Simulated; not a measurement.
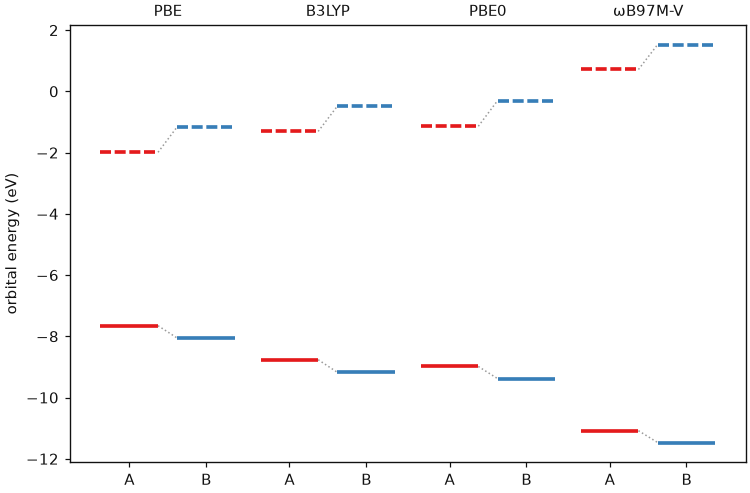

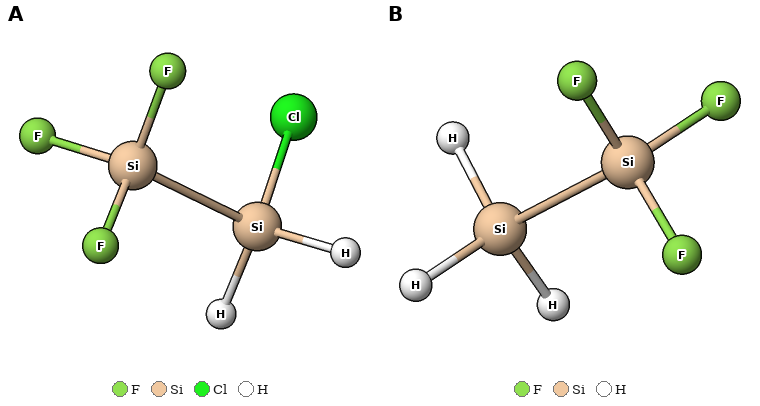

One change: A, Si₂H₂ClF₃ (SMILES F[Si](F)(F)[SiH2]Cl), becomes B, Si₂H₃F₃ (SMILES F[Si](F)(F)[SiH3]). Cl on Si is replaced by H. HOMO (solid) and LUMO (dashed) computed in def2-TZVPP at PBE0-D4/def2-TZVP geometries, both minima by their frequencies, gas phase. Empty levels above zero depend strongly on the basis.

Question: What does the change do to HOMO and LUMO?

Answer: PBE: the HOMO falls by 0.40 eV, the LUMO rises by 0.84 eV, and the separation goes from 5.66 to 6.90 eV. B3LYP: the HOMO falls by 0.41 eV, the LUMO rises by 0.83 eV, and the separation goes from 7.46 to 8.70 eV. PBE0: the HOMO falls by 0.39 eV, the LUMO rises by 0.84 eV, and the separation goes from 7.85 to 9.08 eV. ωB97M-V: the HOMO falls by 0.39 eV, the LUMO rises by 0.82 eV, and the separation goes from 11.80 to 13.00 eV.

Question: Do the functionals agree on the effect?

Answer: They agree on the direction for both levels; the HOMO shift lies between −0.41 and −0.39 eV and the LUMO shift between 0.82 and 0.84 eV, while the separations themselves differ by up to 6.1 eV between functionals.
